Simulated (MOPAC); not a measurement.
# CH3GeNO (Ge(NCO)H3): PM6-D3 (COSMO acetone, electric field (0, 0, 0.1) V/angstrom)

Aim: a structure relaxation of CH3GeNO (Ge(NCO)H3). 

Program for the calculation: MOPAC 23.2.5.

3 further runs of the same task are left out: 1 that didn't finish, 2 set aside as unsound or not needed.

**1. Starting point**

The species is CH3GeNO (7 atoms), meant as a singlet with charge 0. As SMILES, `[H][Ge]([H])([H])[N]=C=O`. The shape comes from GFN2-xTB, which is rough for such elements, and wasn't checked as a minimum. The run starts from this shape.

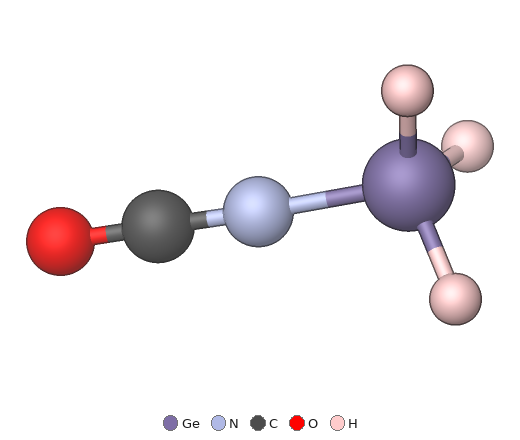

Viewed from a chosen angle; germanium purple, nitrogen light blue, carbon dark grey, oxygen red, hydrogen pink.

**2. A structure relaxation at PM6-D3 (COSMO acetone, electric field (0, 0, 0.1) V/angstrom)**

File calc.mop:

```
PM6-D3 FIELD=(0,0,0.1) LBFGS CYCLES=200 EPS=20.5 AUX(PRECISION=9) THREADS=1
CH3GeNO charge 0

Ge    -0.002130 +1    -0.000720 +1    -1.090820 +1
N     -0.014960 +1     0.019150 +1     0.690650 +1
C      0.002950 +1     0.002290 +1     1.878060 +1
O      0.014580 +1    -0.007750 +1     3.033490 +1
H      1.434090 +1    -0.001730 +1    -1.497620 +1
H     -0.719520 +1     1.236410 +1    -1.516950 +1
H     -0.715000 +1    -1.247650 +1    -1.496810 +1
```

Command:

```
$ mopac calc.mop
```

calc.out:

```text
MOPAC v23.2.5
PM6-D3 CALCULATION RESULTS

 *  PM6-D3     - CORRECT DISPERSION USING D3 METHOD
 *  FIELD      - AN EXTERNAL ELECTRIC FIELD IS TO BE USED
 *  EPS=20.5   - USE COSMO IMPLICIT SOLVATION MODEL
 *  LBFGS      - USE THE LBFGS GEOMETRY OPTIMIZER
 *  THREADS=1  - MULTI-THREADING NOT USED
 *  CYCLES=    - DO A MAXIMUM OF 200 STEPS
 *  AUX        - OUTPUT AUXILIARY INFORMATION
PM6-D3 FIELD=(0,0,0.1) LBFGS CYCLES=200 EPS=20.5 AUX(PRECISION=9) THREADS=1
 CH3GeNO charge 0

   ATOM   CHEMICAL          X               Y               Z
  NUMBER   SYMBOL      (ANGSTROMS)     (ANGSTROMS)     (ANGSTROMS)

     1      Ge         -0.00213000  *  -0.00072000  *  -1.09082000  *
     2       N         -0.01496000  *   0.01915000  *   0.69065000  *
     3       C          0.00295000  *   0.00229000  *   1.87806000  *
     4       O          0.01458000  *  -0.00775000  *   3.03349000  *
     5       H          1.43409000  *  -0.00173000  *  -1.49762000  *
     6       H         -0.71952000  *   1.23641000  *  -1.51695000  *
     7       H         -0.71500000  *  -1.24765000  *  -1.49681000  *

          CARTESIAN COORDINATES

    NO.       ATOM           X           Y           Z

     1        Ge         -0.0021     -0.0007     -1.0908
     2         N         -0.0150      0.0192      0.6907
     3         C          0.0030      0.0023      1.8781
     4         O          0.0146     -0.0077      3.0335
     5         H          1.4341     -0.0017     -1.4976
     6         H         -0.7195      1.2364     -1.5170
     7         H         -0.7150     -1.2476     -1.4968

           Empirical Formula: C H3 N O Ge  =     7 atoms

      MOLECULAR POINT GROUP   :   C3v

      RHF CALCULATION, NO. OF DOUBLY OCCUPIED LEVELS = 11

          Geometry optimization using L-BFGS

          THE ELECTRIC FIELD IS   0.00000   0.00000   0.10000 VOLTS/ANGSTROM

 CYCLE:     1 TIME:   0.008 TIME LEFT:  2.00D  GRAD.:   131.316 HEAT: -24.18932
 CYCLE:     2 TIME:   0.004 TIME LEFT:  2.00D  GRAD.:   124.806 HEAT: -24.35811
 CYCLE:     3 TIME:   0.004 TIME LEFT:  2.00D  GRAD.:    31.001 HEAT: -26.34093
 CYCLE:     4 TIME:   0.004 TIME LEFT:  2.00D  GRAD.:   124.815 HEAT: -24.35811
 CYCLE:     5 TIME:   0.004 TIME LEFT:  2.00D  GRAD.:    30.976 HEAT: -26.34110
 CYCLE:     6 TIME:   0.000 TIME LEFT:  2.00D  GRAD.:    25.739 HEAT: -26.59034
 CYCLE:     7 TIME:   0.004 TIME LEFT:  2.00D  GRAD.:    27.596 HEAT: -27.00161
 CYCLE:     8 TIME:   0.004 TIME LEFT:  2.00D  GRAD.:    14.698 HEAT: -27.30100
 CYCLE:     9 TIME:   0.004 TIME LEFT:  2.00D  GRAD.:    12.232 HEAT: -27.34433
 CYCLE:    10 TIME:   0.000 TIME LEFT:  2.00D  GRAD.:     2.786 HEAT: -27.35946
 CYCLE:    11 TIME:   0.004 TIME LEFT:  2.00D  GRAD.:     2.947 HEAT: -27.36149
 CYCLE:    12 TIME:   0.004 TIME LEFT:  2.00D  GRAD.:     4.648 HEAT: -27.36806
 CYCLE:    13 TIME:   0.004 TIME LEFT:  2.00D  GRAD.:     6.351 HEAT: -27.37957
 CYCLE:    14 TIME:   0.000 TIME LEFT:  2.00D  GRAD.:     4.858 HEAT: -27.39469
 CYCLE:    15 TIME:   0.004 TIME LEFT:  2.00D  GRAD.:     1.146 HEAT: -27.40062
 CYCLE:    16 TIME:   0.004 TIME LEFT:  2.00D  GRAD.:     0.294 HEAT: -27.40093

 -------------------------------------------------------------------------------
 PM6-D3 FIELD=(0,0,0.1) LBFGS CYCLES=200 EPS=20.5 AUX(PRECISION=9) THREADS=1
 CH3GeNO charge 0

     HERBERTS TEST WAS SATISFIED IN BFGS
     SCF FIELD WAS ACHIEVED

                              PM6-D3 CALCULATION

          FINAL HEAT OF FORMATION =        -27.40093 KCAL/MOL =    -114.64549 KJ/MOL
          VAN DER WAALS AREA      =        115.23 SQUARE ANGSTROMS

          DIELECTRIC ENERGY       =         -0.44864 EV
          COSMO AREA              =        115.23 SQUARE ANGSTROMS
          COSMO VOLUME            =        100.12 CUBIC ANGSTROMS

          GRADIENT NORM           =          0.29357          =       0.11096 PER ATOM
          IONIZATION POTENTIAL    =         10.640242 EV
          HOMO LUMO ENERGIES (EV) =        -10.640 -0.395
          NO. OF FILLED LEVELS    =         11
          MOLECULAR WEIGHT        =        117.6308         POINT GROUP:  C3v

          MOLECULAR DIMENSIONS (Angstroms)

            Atom       Atom       Distance
            H     6    O     4     4.81027
            H     7    H     5     2.55764
            H     7    H     6     2.10029

          SCF CALCULATIONS        =         18

          WALL-CLOCK TIME         =      0.062 SECONDS
          COMPUTATION TIME        =      0.043 SECONDS

   ATOM   CHEMICAL          X               Y               Z
  NUMBER   SYMBOL      (ANGSTROMS)     (ANGSTROMS)     (ANGSTROMS)

     1      Ge         -0.00241310  *  -0.00073449  *  -1.14202573  *
     2       N         -0.01446869  *   0.01862529  *   0.68051531  *
     3       C          0.00442975  *   0.00052535  *   1.86625173  *
     4       O          0.01404049  *  -0.00685150  *   3.06846053  *
     5       H          1.47627491  *  -0.00134985  *  -1.48372005  *
     6       H         -0.74153071  *   1.27407745  *  -1.50615102  *
     7       H         -0.73632266  *  -1.28429225  *  -1.48333077  *

                             CARTESIAN COORDINATES

   1   Ge       -0.002413099    -0.000734488    -1.142025732
   2    N       -0.014468691     0.018625288     0.680515310
   3    C        0.004429753     0.000525346     1.866251732
   4    O        0.014040491    -0.006851498     3.068460530
   5    H        1.476274914    -0.001349848    -1.483720049
   6    H       -0.741530711     1.274077450    -1.506151018
   7    H       -0.736322657    -1.284292251    -1.483330774

           Empirical Formula: C H3 N O Ge  =     7 atoms

      MOLECULAR POINT GROUP   :   C3v

                  EIGENVALUES
 -32.76015 -32.27702 -21.63036 -17.98584 -16.51568 -16.51377 -14.95336 -12.57172
 -12.57013 -10.64083 -10.64024  -0.39480   1.19154   1.19376   2.85582   3.02127
   3.02442   3.44333   5.29465

              NET ATOMIC CHARGES AND DIPOLE CONTRIBUTIONS

  ATOM NO.   TYPE          CHARGE      No. of ELECS.   s-Pop       p-Pop
    1         Ge           0.358305        3.6417     1.18756     2.45414
    2          N          -0.535490        5.5355     1.56400     3.97149
    3          C           0.548571        3.4514     1.01464     2.43679
    4          O          -0.575785        6.5758     1.84983     4.72595
    5          H           0.067582        0.9324     0.93242
    6          H           0.069052        0.9309     0.93095
    7          H           0.067766        0.9322     0.93223
 DIPOLE           X         Y         Z       TOTAL
 POINT-CHG.    -0.000    -0.025    -8.749     8.749
 HYBRID         0.009    -0.008     1.045     1.045
 SUM            0.009    -0.033    -7.703     7.703

          ATOMIC ORBITAL ELECTRON POPULATIONS

     Atom    s        px        py        pz
    1 Ge   1.18756   0.99712   0.99751   0.45951
    2  N   1.56400   1.43360   1.43347   1.10442
    3  C   1.01464   0.81571   0.81580   0.80528
    4  O   1.84983   1.74757   1.74762   1.23076
    5  H   0.93242
    6  H   0.93095
    7  H   0.93223

 *                    *
 * JOB ENDED NORMALLY *
 *                    *

 TOTAL JOB TIME:             0.07 SECONDS

 == MOPAC DONE ==
```

It took 0.08 s on 1 thread of Arm Neoverse V2, shared host.

Steps, from the record of the run:

| step | energy from the first frame kept (eV) | largest force (eV/Å) |
| --- | --- | --- |
| 0 | 0.0000 | 4.2348 |
| 1 | -0.0073 | 4.0585 |
| 2 | -0.0933 | 0.6583 |
| 3 | -0.0073 | 4.0597 |
| 4 | -0.0933 | 0.6574 |
| 5 | -0.1041 | 0.5665 |
| 6 | -0.1220 | 0.8200 |
| 7 | -0.1349 | 0.4407 |
| 8 | -0.1368 | 0.3516 |
| 9 | -0.1375 | 0.0558 |
| 10 | -0.1376 | 0.0897 |
| 11 | -0.1378 | 0.1730 |
| 12 | -0.1383 | 0.2287 |
| 13 | -0.1390 | 0.1675 |
| 14 | -0.1393 | 0.0359 |
| 15 | -0.1393 | 0.0068 |

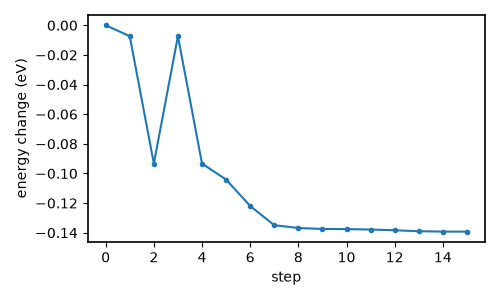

Energy along the run.

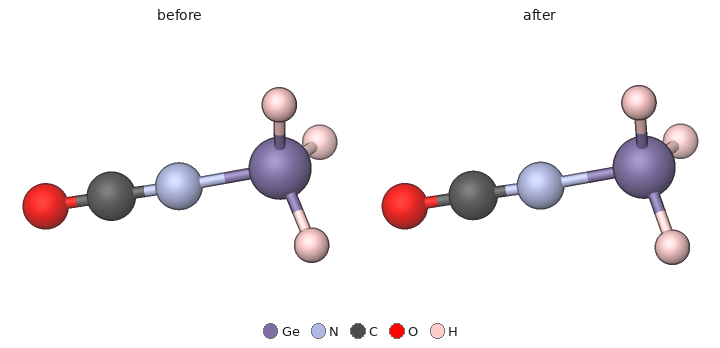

Before and after, at one scale.

After the run. Bond lengths: Ge1–N2 1.823 Å, N2–C3 1.186 Å, C3–O4 1.202 Å, Ge1–H5 1.518 Å, Ge1–H6 1.518 Å, Ge1–H7 1.517 Å. Angles: Ge1–N2–C3 178.0°, N2–C3–O4 179.3°, N2–Ge1–H5 103.4°, N2–Ge1–H6 103.2°, N2–Ge1–H7 103.3°, H5–Ge1–H6 114.9°, H5–Ge1–H7 114.9°, H6–Ge1–H7 114.9°.

**3. Summary of results**

At PM6-D3 (COSMO acetone, electric field (0, 0, 0.1) V/angstrom):

| quantity | value |
| --- | --- |
| dipole moment | 7.70 D |
| HOMO–LUMO gap | 10.25 eV |
| heat of formation | -27.4 kcal/mol |

At the final geometry: Bond lengths: Ge1–N2 1.823 Å, N2–C3 1.186 Å, C3–O4 1.202 Å, Ge1–H5 1.518 Å, Ge1–H6 1.518 Å, Ge1–H7 1.517 Å. Angles: Ge1–N2–C3 178.0°, N2–C3–O4 179.3°, N2–Ge1–H5 103.4°, N2–Ge1–H6 103.2°, N2–Ge1–H7 103.3°, H5–Ge1–H6 114.9°, H5–Ge1–H7 114.9°, H6–Ge1–H7 114.9°. The optimisation took 15 steps and changed the energy by -0.139 eV.
